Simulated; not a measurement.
# Hf2TaN3: one candidate of a structure search, part 2 of 4

Aim: relax a trial structure of Hf2TaN3 and see where it ends.

DFT PBE, scalar-relativistic, plane waves, PAW. Earlier steps stand in the parts before.

**4. Coarse relaxation**

input.yaml reads:

```yaml
crystal:
  lattice:
    - [3.61946263, 0.0, 0.0]
    - [-1.80973132, 3.13454659, 0.0]
    - [0.0, 0.0, 8.7036457]
  atoms:
    - { symbol: Hf, position: [0.0, 0.0, 0.17592122] }
    - { symbol: Hf, position: [0.0, 0.0, 0.82407878] }
    - { symbol: Ta, position: [0.0, 0.0, 0.5] }
    - { symbol: "N", position: [0.33333333, 0.66666667, 0.0] }
    - { symbol: "N", position: [0.66666667, 0.33333333, 0.0] }
    - { symbol: "N", position: [0.0, 0.0, 0.0] }
basis:
  ecutwfc: 420
kpoints:
  mp_grid: { grid: [6, 6, 2] }
hamiltonian:
  xc: pbe
scf:
  occupations: { method: gaussian, width: 0.1 }
  lower_state_search: "off"
output:
  forces: true
  stress: true
  eigenvalues: true
relax:
  adjacent_minimum: "off"
  f_tol: 0.04
  max_steps: 70
  cell: { stress_tol: 0.4 }
```

Started as:

```console
> dft run input.yaml --threads 1 --pin off --max-ram 2560MiB --backend cpu --events-out ev --progress --plain --runs-dir out
```

The log of the run:

```text
Warning: RAYON_NUM_THREADS=1 ignored (pool sized by the plan → 1); use --threads N
Engine: dft, x86_64-unknown-linux-gnu
Pseudopotentials: kind: paw
Pseudopotential: Hf, paw, valence charge 26, recommended cutoff 420 eV (normal), Hf.paw
Pseudopotential: Ta, paw, valence charge 13, recommended cutoff 420 eV (normal), Ta.paw
Pseudopotential: N, paw, valence charge 5, recommended cutoff 420 eV (normal), N.paw
Functional definition: PBE
  parameter kappa = 0.804
  parameter beta = 0.06672455060314922
  exchange = pbe_x(kappa = kappa, mu = beta*pi^2/3)
  correlation = pbe_c(beta = beta)
Crystal: 6 atoms, lattice volume = 98.746 Å³
Basis set: ecut = 420 eV, 1913 PW (Γ), exchange–correlation on 50×50×120 points (8 copies of the dense FFT grid, shifted against one another)
Bands: 48, of which v1, the nominal top of the filled ones, is band 40 counted from 1 (39 counted from 0)
Symmetry: 24 space group operations
Space group: P6/mmm (ITA 191), of the structure as read, at distance tolerance 4.6e-5 Å
k-points: 14 of 72
Non-local potential: Hf, projectors of the file, l = 0: 3, l = 1: 2, l = 2: 2, l = 3: 3
Non-local potential: Ta, projectors of the file, l = 0: 3, l = 1: 2, l = 2: 2, l = 3: 1
Non-local potential: N, projectors of the file, l = 0: 2, l = 1: 2, l = 2: 1
PAW form: soft (Blöchl's): semilocal exchange-correlation on the pseudo side does not see the compensation charge
PAW one-centre angular grid: Hf, 590 points (default); XC on 64 Gauss nodes
PAW one-centre angular grid: Ta, 590 points (default); XC on 64 Gauss nodes
PAW one-centre angular grid: N, 110 points (default); XC on 64 Gauss nodes
Initial density: superposition of atomic densities (neutral atoms: chi_scale 0, normalization atom), corrected by the library's trained network
Initial wavefunctions: pseudopotential atomic-orbital guess
Functional: x = pbe(κ = 0.804, μ = 0.2195149727645171), c = pbe(β = 0.06672455060314922)
SCF iter   1: F=—  HF=-42510.916251 eV  |F-HF|=—  |Δ(HF+E_count)|=         —  Δρ=8.18e-2  dr2=5.33e1  ethr=1.77e-3  ⟨swp⟩=5.2  Hψ=2628  notcnv=0
preconditioner: auto → Kerker (q_TF=auto, 2.634 Å⁻¹)  [metal: Δε(μ)=0.072 eV  Ē_g=10.357 eV  σ=0.100 eV  W_gap=0.38  n_scr=36 (ndim 8)  ℏωp=28.0 eV  f_vac=0.000  D(μ)=3.47/eV (n_scr^D=36)]
SCF iter   2: F=—  HF=-42509.123579 eV  |F-HF|=—  |Δ(HF+E_count)|=    1.79e0  Δρ=4.28e-2  dr2=1.97e1  ethr=1.77e-3  ⟨swp⟩=2.2  Hψ=902  notcnv=0  defer=28
preconditioner: auto → Resta (q_TF=auto, 2.634 Å⁻¹)  ε∞=8.1  [insulator: Δε(μ)=0.250 eV  Ē_g=10.489 eV  σ=0.100 eV  W_gap=0.73  n_scr=36 (ndim 8)  ℏωp=28.0 eV  f_vac=0.000  D(μ)=3.11/eV (n_scr^D=24)  ε∞_Penn≈8.1]
SCF iter   3: F=—  HF=-42508.314394 eV  |F-HF|=—  |Δ(HF+E_count)|=   8.09e-1  Δρ=2.80e-2  dr2=2.57e0  ethr=1.77e-3  ⟨swp⟩=3.2  Hψ=1167  notcnv=0  defer=26
SCF iter   4: F=—  HF=-42508.195887 eV  |F-HF|=—  |Δ(HF+E_count)|=   1.19e-1  Δρ=5.78e-3  dr2=5.58e-2  ethr=1.77e-3  ⟨swp⟩=2.2  Hψ=1174  notcnv=0  defer=26
SCF iter   5: F=—  HF=-42508.174026 eV  |F-HF|=—  |Δ(HF+E_count)|=   2.19e-2  Δρ=4.04e-3  dr2=8.17e-2  ethr=6.98e-5  ⟨swp⟩=2.0  Hψ=1031  notcnv=0  defer=27
SCF iter   6: F=—  HF=-42508.170480 eV  |F-HF|=—  |Δ(HF+E_count)|=   3.55e-3  Δρ=1.33e-3  dr2=4.88e-3  ethr=6.98e-5  ⟨swp⟩=1.0  Hψ=643  notcnv=0  defer=27
SCF iter   7: F=—  HF=-42508.169931 eV  |F-HF|=—  |Δ(HF+E_count)|=   5.50e-4  Δρ=3.21e-4  dr2=3.63e-4  ethr=6.10e-6  ⟨swp⟩=2.0  Hψ=715  notcnv=0  defer=27
SCF iter   8: F=—  HF=-42508.169911 eV  |F-HF|=—  |Δ(HF+E_count)|=   1.92e-5  Δρ=8.48e-5  dr2=7.72e-6  ethr=4.54e-7  ⟨swp⟩=2.0  Hψ=731  notcnv=0  defer=27
SCF iter   9: F=—  HF=-42508.169904 eV  |F-HF|=—  |Δ(HF+E_count)|=   7.67e-6  Δρ=2.68e-5  dr2=4.62e-6  ethr=9.66e-9  ⟨swp⟩=2.0  Hψ=1197  notcnv=0  defer=27
SCF iter  10: F=—  HF=-42508.169904 eV  |F-HF|=—  |Δ(HF+E_count)|=   8.95e-8  Δρ=1.10e-5  dr2=7.97e-7  ethr=5.78e-9  ⟨swp⟩=1.5  Hψ=655  notcnv=0  defer=27
SCF iter  11: F=-42508.169903 eV  HF=-42508.169904 eV  |F-HF|=8.51e-8  |Δ(HF+E_count)|=   1.93e-8  Δρ=3.56e-6  dr2=8.33e-8  ethr=1.25e-10  ⟨swp⟩=9.2  Hψ=2753  notcnv=0
SCF 1 converged in 11 iterations: F = -42508.169903 eV  dr2 = 8.33e-8
relax step   1: F+E_penalty+E_count = -42508.16990347 eV  Δ(F+E_penalty+E_count) = +0.000e0 eV  max|allowed force component| = 2.214e1 eV/Å  Δτ_max = 0.0000 Å  P = +38.351 GPa  Ω = 98.746 Å³  (11 SCF iters, dr2 threshold 1.00e-7 eV, accepted)
Crystal: 6 atoms, lattice volume = 102.833 Å³
Basis set: ecut = 420 eV, 1987 PW (Γ), exchange–correlation on 50×50×120 points (8 copies of the dense FFT grid, shifted against one another)
Initial density: handed on by an earlier stage of this run
Initial wavefunctions: those handed on with the density
SCF iter   1: F=—  HF=-42515.976318 eV  |F-HF|=—  |Δ(HF+E_count)|=         —  Δρ=8.67e-2  dr2=2.97e1  ethr=3.10e-3  ⟨swp⟩=8.4  Hψ=2870  notcnv=0
preconditioner: auto → Kerker (q_TF=auto, 2.616 Å⁻¹)  [metal: Δε(μ)=0.060 eV  Ē_g=10.267 eV  σ=0.100 eV  W_gap=0.33  n_scr=36 (ndim 8)  ℏωp=27.4 eV  f_vac=0.000  D(μ)=3.61/eV (n_scr^D=36)]
SCF iter   2: F=—  HF=-42514.355587 eV  |F-HF|=—  |Δ(HF+E_count)|=    1.62e0  Δρ=3.91e-2  dr2=9.74e0  ethr=3.10e-3  ⟨swp⟩=2.7  Hψ=1233  notcnv=0  defer=19
SCF iter   3: F=—  HF=-42513.795203 eV  |F-HF|=—  |Δ(HF+E_count)|=   5.60e-1  Δρ=9.51e-3  dr2=1.08e-1  ethr=3.10e-3  ⟨swp⟩=2.9  Hψ=1121  notcnv=0  defer=22
SCF iter   4: F=—  HF=-42513.780607 eV  |F-HF|=—  |Δ(HF+E_count)|=   1.46e-2  Δρ=3.50e-3  dr2=5.12e-2  ethr=1.35e-4  ⟨swp⟩=2.3  Hψ=1255  notcnv=0  defer=24
SCF iter   5: F=—  HF=-42513.770730 eV  |F-HF|=—  |Δ(HF+E_count)|=   9.88e-3  Δρ=2.00e-3  dr2=7.51e-3  ethr=6.40e-5  ⟨swp⟩=2.0  Hψ=884  notcnv=0  defer=24
SCF iter   6: F=—  HF=-42513.767287 eV  |F-HF|=—  |Δ(HF+E_count)|=   3.44e-3  Δρ=9.15e-4  dr2=2.30e-3  ethr=9.39e-6  ⟨swp⟩=2.0  Hψ=1098  notcnv=0  defer=24
SCF iter   7: F=—  HF=-42513.767166 eV  |F-HF|=—  |Δ(HF+E_count)|=   1.21e-4  Δρ=4.66e-4  dr2=9.06e-4  ethr=2.87e-6  ⟨swp⟩=2.4  Hψ=867  notcnv=0  defer=24
SCF iter   8: F=—  HF=-42513.767127 eV  |F-HF|=—  |Δ(HF+E_count)|=   3.88e-5  Δρ=1.47e-4  dr2=2.95e-5  ethr=1.13e-6  ⟨swp⟩=1.1  Hψ=648  notcnv=0  defer=24
SCF iter   9: F=—  HF=-42513.767077 eV  |F-HF|=—  |Δ(HF+E_count)|=   5.02e-5  Δρ=8.01e-5  dr2=2.74e-5  ethr=3.68e-8  ⟨swp⟩=2.0  Hψ=832  notcnv=0  defer=24
SCF iter  10: F=—  HF=-42513.767076 eV  |F-HF|=—  |Δ(HF+E_count)|=   9.21e-7  Δρ=2.05e-5  dr2=1.42e-6  ethr=3.42e-8  ⟨swp⟩=1.0  Hψ=647  notcnv=0  defer=24
SCF iter  11: F=-42513.767076 eV  HF=-42513.767076 eV  |F-HF|=1.64e-9  |Δ(HF+E_count)|=   1.38e-7  Δρ=2.36e-6  dr2=6.85e-9  ethr=7.50e-10  ⟨swp⟩=10.9  Hψ=2883  notcnv=0
SCF 2 converged in 11 iterations: F = -42513.767076 eV  dr2 = 6.85e-9
relax step   2: F+E_penalty+E_count = -42513.76707582 eV  Δ(F+E_penalty+E_count) = -5.597e0 eV  max|allowed force component| = 7.251e0 eV/Å  Δτ_max = 0.1415 Å  P = +10.548 GPa  Ω = 102.833 Å³  energy of the carried Pulay correction = -1.901e-2 eV  (11 SCF iters, dr2 threshold 6.00e-7 eV, accepted)
Crystal: 6 atoms, lattice volume = 99.961 Å³
Basis set: ecut = 420 eV, 1957 PW (Γ), exchange–correlation on 50×50×120 points (8 copies of the dense FFT grid, shifted against one another)
SCF iter   1: F=—  HF=-42516.361270 eV  |F-HF|=—  |Δ(HF+E_count)|=         —  Δρ=5.97e-2  dr2=1.93e1  ethr=3.10e-3  ⟨swp⟩=9.9  Hψ=3193  notcnv=0
preconditioner: auto → Kerker (q_TF=auto, 2.629 Å⁻¹)  [metal: Δε(μ)=0.056 eV  Ē_g=10.596 eV  σ=0.100 eV  W_gap=0.29  n_scr=36 (ndim 8)  ℏωp=27.8 eV  f_vac=0.000  D(μ)=7.84/eV (n_scr^D=82)]
SCF iter   2: F=—  HF=-42515.751348 eV  |F-HF|=—  |Δ(HF+E_count)|=   6.10e-1  Δρ=2.44e-2  dr2=4.63e0  ethr=3.10e-3  ⟨swp⟩=2.4  Hψ=954  notcnv=0  defer=6
SCF iter   3: F=—  HF=-42515.547116 eV  |F-HF|=—  |Δ(HF+E_count)|=   2.04e-1  Δρ=1.09e-2  dr2=1.13e0  ethr=3.10e-3  ⟨swp⟩=1.9  Hψ=734  notcnv=0  defer=6
SCF iter   4: F=—  HF=-42515.485915 eV  |F-HF|=—  |Δ(HF+E_count)|=   6.12e-2  Δρ=5.16e-3  dr2=2.32e-1  ethr=1.41e-3  ⟨swp⟩=1.5  Hψ=800  notcnv=0  defer=26
SCF iter   5: F=—  HF=-42515.473319 eV  |F-HF|=—  |Δ(HF+E_count)|=   1.26e-2  Δρ=2.64e-3  dr2=1.99e-2  ethr=2.90e-4  ⟨swp⟩=2.1  Hψ=1060  notcnv=0  defer=27
SCF iter   6: F=—  HF=-42515.465314 eV  |F-HF|=—  |Δ(HF+E_count)|=   8.01e-3  Δρ=1.45e-3  dr2=3.45e-3  ethr=2.49e-5  ⟨swp⟩=2.0  Hψ=974  notcnv=0  defer=27
SCF iter   7: F=—  HF=-42515.465144 eV  |F-HF|=—  |Δ(HF+E_count)|=   1.70e-4  Δρ=5.08e-4  dr2=1.15e-3  ethr=4.31e-6  ⟨swp⟩=2.4  Hψ=1175  notcnv=0  defer=27
SCF iter   8: F=—  HF=-42515.464977 eV  |F-HF|=—  |Δ(HF+E_count)|=   1.67e-4  Δρ=1.92e-4  dr2=1.25e-4  ethr=1.44e-6  ⟨swp⟩=2.0  Hψ=1010  notcnv=0  defer=27
SCF iter   9: F=—  HF=-42515.464704 eV  |F-HF|=—  |Δ(HF+E_count)|=   2.73e-4  Δρ=7.43e-5  dr2=1.55e-5  ethr=1.57e-7  ⟨swp⟩=2.0  Hψ=883  notcnv=0  defer=27
SCF iter  10: F=-42515.464702 eV  HF=-42515.464702 eV  |F-HF|=3.97e-7  |Δ(HF+E_count)|=   1.52e-6  Δρ=1.82e-5  dr2=5.43e-7  ethr=7.50e-10  ⟨swp⟩=12.0  Hψ=4207  notcnv=0
SCF 3 converged in 10 iterations: F = -42515.464702 eV  dr2 = 5.43e-7
relax step   3: F+E_penalty+E_count = -42515.46470190 eV  Δ(F+E_penalty+E_count) = -1.698e0 eV  max|allowed force component| = 2.620e0 eV/Å  Δτ_max = 0.0489 Å  P = +4.024 GPa  Ω = 99.961 Å³  energy of the carried Pulay correction = -5.731e-3 eV  (10 SCF iters, dr2 threshold 6.00e-7 eV, accepted)
[... 15 lines left out ...]
relax step   4: F+E_penalty+E_count = -42515.66189520 eV  Δ(F+E_penalty+E_count) = -1.972e-1 eV  max|allowed force component| = 4.692e-1 eV/Å  Δτ_max = 0.0322 Å  P = +2.987 GPa  Ω = 96.661 Å³  energy of the carried Pulay correction = +1.000e-2 eV  (11 SCF iters, dr2 threshold 6.00e-7 eV, accepted)
[... 15 lines left out ...]
relax step   5: F+E_penalty+E_count = -42515.70801145 eV  Δ(F+E_penalty+E_count) = -4.612e-2 eV  max|allowed force component| = 3.856e-2 eV/Å  Δτ_max = 0.0145 Å  P = +0.189 GPa  Ω = 99.053 Å³  energy of the carried Pulay correction = -1.456e-3 eV  (9 SCF iters, dr2 threshold 6.00e-7 eV, accepted)
[... 12 lines left out ...]
relax step   6: F+E_penalty+E_count = -42515.70773203 eV  Δ(F+E_penalty+E_count) = +2.794e-4 eV  max|allowed force component| = 2.275e-2 eV/Å  Δτ_max = 0.0004 Å  P = -0.061 GPa  Ω = 99.436 Å³  energy of the carried Pulay correction = -3.263e-3 eV  (8 SCF iters, dr2 threshold 6.00e-7 eV, accepted)
[... 11 lines left out ...]
relax step   7: F+E_penalty+E_count = -42515.73525646 eV  Δ(F+E_penalty+E_count) = -2.752e-2 eV  max|allowed force component| = 1.636e-2 eV/Å  Δτ_max = 0.0000 Å  P = -0.227 GPa  Ω = 99.436 Å³  stress off target by 5.60e-1 GPa  SCF on the basis re-selected at this cell (its energy is not comparable with the rows above)  (6 SCF iters)
[... 12 lines left out ...]
relax step   8: F+E_penalty+E_count = -42515.73663039 eV  Δ(F+E_penalty+E_count) = -1.374e-3 eV  max|allowed force component| = 7.473e-3 eV/Å  Δτ_max = 0.0018 Å  P = +0.024 GPa  Ω = 99.147 Å³  energy of the carried Pulay correction = +3.509e-4 eV  (7 SCF iters, dr2 threshold 6.00e-7 eV, accepted)
iter 1 solved again at ethr=1.65e-8 eV; its pass at ethr=3.10e-3 eV (dr2=1.32e-5 eV) is discarded
SCF iter   1: F=—  HF=-42515.736575 eV  |F-HF|=—  |Δ(HF+E_count)|=         —  Δρ=3.11e-5  dr2=1.14e-7  ethr=1.65e-8  ⟨swp⟩=3.6  Hψ=4379  notcnv=0
preconditioner: auto → Kerker (q_TF=auto, 2.632 Å⁻¹)  [metal: Δε(μ)=0.028 eV  Ē_g=10.752 eV  σ=0.100 eV  W_gap=0.16  n_scr=38 (ndim 8)  ℏωp=27.9 eV  f_vac=0.000  D(μ)=5.83/eV (n_scr^D=52)]
SCF iter   2: F=—  HF=-42515.736454 eV  |F-HF|=—  |Δ(HF+E_count)|=   1.21e-4  Δρ=1.59e-5  dr2=5.11e-8  ethr=1.43e-10  ⟨swp⟩=2.0  Hψ=1220  notcnv=0
SCF iter   3: F=—  HF=-42515.736455 eV  |F-HF|=—  |Δ(HF+E_count)|=   5.88e-7  Δρ=7.72e-6  dr2=2.26e-8  ethr=6.38e-11  ⟨swp⟩=2.6  Hψ=988  notcnv=0
iter 4 did not close the SCF: its close was put off for the readings that it lacked (scf_convergence_deferred on its scf_iter line)
SCF iter   4: F=-42515.736455 eV  HF=-42515.736455 eV  |F-HF|=3.37e-9  |Δ(HF+E_count)|=   1.48e-7  Δρ=1.67e-6  dr2=3.09e-9  ethr=2.83e-11  ⟨swp⟩=2.4  Hψ=956  notcnv=0
iter 5 did not close the SCF: its close was put off for the readings that it lacked (scf_convergence_deferred on its scf_iter line)
SCF iter   5: F=-42515.736455 eV  HF=-42515.736455 eV  |F-HF|=6.48e-10  |Δ(HF+E_count)|=   4.63e-9  Δρ=3.92e-7  dr2=8.29e-10  ethr=3.86e-12  ⟨swp⟩=2.1  Hψ=977  notcnv=0
SCF iter   6: F=-42515.736455 eV  HF=-42515.736455 eV  |F-HF|=8.73e-11  |Δ(HF+E_count)|=  8.00e-11  Δρ=1.71e-7  dr2=8.83e-11  ethr=1.04e-12  ⟨swp⟩=2.5  Hψ=2254  notcnv=0
SCF 9 converged in 6 iterations: F = -42515.736455 eV  dr2 = 8.83e-11
relax step   9: F+E_penalty+E_count = -42515.73645466 eV  Δ(F+E_penalty+E_count) = +1.757e-4 eV  max|allowed force component| = 7.429e-3 eV/Å  Δτ_max = 0.0000 Å  P = +0.016 GPa  Ω = 99.147 Å³  stress off target by 2.67e-2 GPa  SCF on the basis re-selected at this cell (its energy is not comparable with the rows above)  (6 SCF iters)
basis re-selected at this cell: Δ(F+E_penalty+E_count) = +1.757e-4 eV, ΔP = -0.007 GPa vs the last step (what re-selecting the basis moved, of the pressure what is left beyond the Pulay correction that the steps carried, after the strain that the cell walked since its last selection, with what the two solves' SCF thresholds leave and, on support functions, any second-order correction that the steps lacked; it is no measure of the basis error at this ecutwfc). This SCF's stress stands 2.67e-2 GPa from its target on what of the cell is left free (relax.cell.stress_tol is 4.00e-1 GPa) and its largest allowed force component is 7.43e-3 eV/Å (relax.f_tol is 4.00e-2 eV/Å): within both
SCF converged after 6 iterations
Free energy (F): -42515.736455 eV
Harris-Foulkes:  -42515.736455 eV  (|F-HF|=8.73e-11)
Internal energy: -42515.707296 eV  (E = F + TS)
E sigma→0 (E₀):  -42515.721875 eV
Entropy (-TS):   -0.029158 eV (-4.860 meV/atom)
Fermi energy:    14.151534 eV
--- Per-component energies (eV) ---
  E_band       = -346.292087
  E_kinetic    = 1576.318643
  E_local      = -15208.232440  (includes V_loc(G=0)·N_el)
  E_nonlocal   = -2331.491722
  E_hartree    = 6942.950743
  E_xc         = -990.110162
  E_vxc        = -953.994592  (∫ρ·V_xc dr)
  E_paw        = -22626.537649  (= ΣΔE_a)
  E_vpaw       = 2685.205339  (= ΣTr[D̂ρ^β])
  E_aug_tail   = 0.000394  (compensation charges beyond the density's cutoff)
  E_ewald      = -9878.605103
  E_smearing   = -0.029158  (= −TS)
  E_closure    = -0.000000  (closes the sum)
  Σ components = -42515.736455   (vs F -42515.736455, Δ=0.00e0)
--- Forces (eV/Å), atoms counted from 1 ---
  atom   1  Hf     0.00000000    -0.00000000     0.00742924
  atom   2  Hf    -0.00000000     0.00000000    -0.00742924
  atom   3  Ta    -0.00000000     0.00000000     0.00000000
  atom   4  N      0.00000000     0.00000000    -0.00000000
  atom   5  N     -0.00000000     0.00000000     0.00000000
  atom   6  N      0.00000000    -0.00000000     0.00000000
  max |Σ_I F_I| component: 9.25e-18 eV/Å
--- Stress (GPa, compression-positive) ---
        0.011053      -0.000000      -0.000000
       -0.000000       0.011053      -0.000000
       -0.000000      -0.000000       0.026676
  P = ⅓ Tr σ = 0.0163 GPa (0.163 kbar)
--- Band table (eV; the first three rows and the last of 14) ---
  k-point 0: bands = ["-54.2432", "-48.4598", "-48.4593", "-20.6301", "-20.5910", "-20.5910", "-17.3020", "-17.1567", "-16.9999", "-16.9999", "-16.9952", "-16.9952", "-5.5951", "1.4829", "1.5328", "1.5370", "1.5771", "1.5771", "1.5920", "1.5920", "1.5955", "1.5955", "1.5980", "1.6267", "1.6267", "1.6443", "1.6443", "3.6263", "4.3048", "6.2696", "8.3899", "8.3899", "8.6268", "8.9535", "8.9535", "10.2421", "11.4445", "12.2433", "13.2197", "14.0629", "14.7649", "14.7649", "15.2694", "15.2694", "15.4945", "15.4945", "15.8836", "15.8836"]
  k-point 1: bands = ["-54.2432", "-48.4599", "-48.4592", "-20.6305", "-20.5910", "-20.5910", "-17.2684", "-17.1905", "-17.0003", "-17.0003", "-16.9948", "-16.9948", "-5.5923", "1.4837", "1.5328", "1.5371", "1.5770", "1.5771", "1.5921", "1.5921", "1.5955", "1.5955", "1.5963", "1.6262", "1.6262", "1.6448", "1.6448", "3.6413", "4.3048", "6.1431", "8.3878", "8.3878", "8.9534", "8.9534", "9.2097", "10.1892", "10.1910", "12.7435", "14.0620", "14.7007", "14.7007", "14.7730", "15.4583", "15.4597", "15.4597", "15.7496", "15.7496", "15.7528"]
  k-point 2: bands = ["-54.2414", "-48.4567", "-48.4562", "-20.6321", "-20.6248", "-20.6012", "-17.2878", "-17.1477", "-17.0662", "-17.0602", "-17.0157", "-17.0108", "-5.2470", "1.3734", "1.5368", "1.5433", "1.5695", "1.5697", "1.5840", "1.5944", "1.5951", "1.5982", "1.6006", "1.6242", "1.6253", "1.6404", "1.6436", "2.5935", "3.4135", "6.6764", "6.9034", "8.4399", "9.2322", "10.4081", "10.9869", "11.7043", "11.9562", "12.1643", "12.9927", "13.3979", "14.2916", "15.2695", "15.2923", "15.3040", "15.4837", "15.8586", "15.9299", "16.4279"]
  k-point 13: bands = ["-54.2351", "-48.4460", "-48.4453", "-20.7056", "-20.7056", "-20.6062", "-17.2046", "-17.1831", "-17.1831", "-17.1739", "-17.1739", "-17.1481", "-1.7630", "-1.3808", "-1.3808", "1.5442", "1.5445", "1.5664", "1.5665", "1.5992", "1.5992", "1.6019", "1.6019", "1.6067", "1.6346", "1.6346", "1.6436", "1.6436", "1.7204", "8.9709", "10.0753", "10.0753", "10.4892", "10.4892", "10.6397", "13.0333", "13.0333", "13.0499", "13.0499", "13.9142", "15.3137", "15.3137", "15.4108", "15.4108", "17.0831", "17.1229", "17.1229", "17.5379"]
--- Relaxed structure (7 steps of the walk, 7 accepted, 2 SCFs on fresh bases) ---
  F+E_penalty+E_count = -42515.73645466 eV   max|allowed force component| = 7.429e-3 eV/Å   (the final SCF, on the basis selected at the relaxed cell)
  cell:  # Å, volume = 99.1469 Å³
    - [3.4435295718356236, 2.7464335389542324e-9, 1.0557050786915548e-33]
    - [-1.721764788296293, 2.9821840865193843, -6.01345706863249e-33]
    - [2.5386318206537174e-33, -1.5231790923922305e-32, 9.654742316012118]
  atoms:
    - { symbol: Hf, position: [1.0151439152808482e-33, 1.2203075479785146e-33, 0.203019500297352] }
    - { symbol: Hf, position: [-9.282628098347735e-34, -2.5430185199560524e-34, 0.7969804997026482] }
    - { symbol: Ta, position: [1.122805610494845e-34, 3.1915735884317993e-34, 0.5] }
    - { symbol: N, position: [0.33333333333333326, 0.6666666666666665, 1.3287332195954065e-19] }
    - { symbol: N, position: [0.6666666666666666, 0.3333333333333333, 1.3287332195954065e-19] }
    - { symbol: N, position: [-1.4463384836060548e-34, 1.2459084079149213e-34, 1.3287332195954062e-19] }
```

Run time: 29 s. Hardware: 1 thread of Intel Xeon 6975P-C (Granite Rapids), shared host; peak memory 0.46 GiB.

Step by step:

```csv
step,energy from step 1 (eV/cell),largest force component (eV/Å),pressure (GPa),volume (Å³)
1,0.0000,22.1376,38.35,98.75
2,-5.5972,7.2512,10.55,102.83
3,-7.2948,2.6204,4.02,99.96
4,-7.4920,0.4692,2.99,96.66
5,-7.5381,0.0386,0.19,99.05
6,-7.5378,0.0227,-0.06,99.44
7,-7.5654,0.0164,-0.23,99.44
8,-7.5667,0.0075,0.02,99.15
9,-7.5666,0.0074,0.02,99.15
```

Step 1 is the start. Steps 7, 9 each repeat the geometry before them on a plane-wave basis chosen anew, so the energy can jump there without any move.

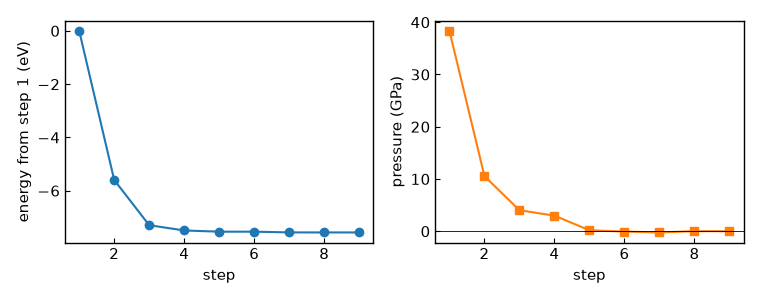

Energy and pressure along the relaxation.

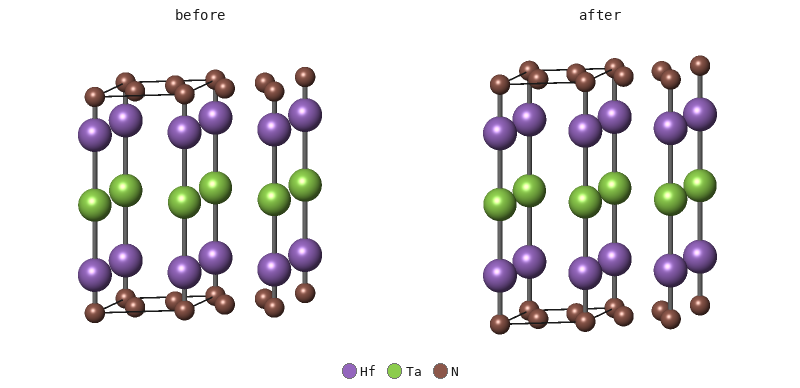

The structure before (left) and after (right) the relaxation, drawn at the same scale.

|  | before | after | change |
| --- | --- | --- | --- |
| a (Å) | 3.619 | 3.444 | -4.9 % |
| b (Å) | 3.619 | 3.444 | -4.9 % |
| c (Å) | 8.704 | 9.655 | +10.9 % |
| volume (Å³/atom) | 16.46 | 16.52 | +0.4 % |
| shortest distance (Å) | 1.531 | 1.960 | +28.0 % |
| space group (0.01 Å) | P6/mmm | P6/mmm | same |

Forces and stress were held to the start's 24 operations: a distortion of lower symmetry was not tested.

[end of part 2 of 4]
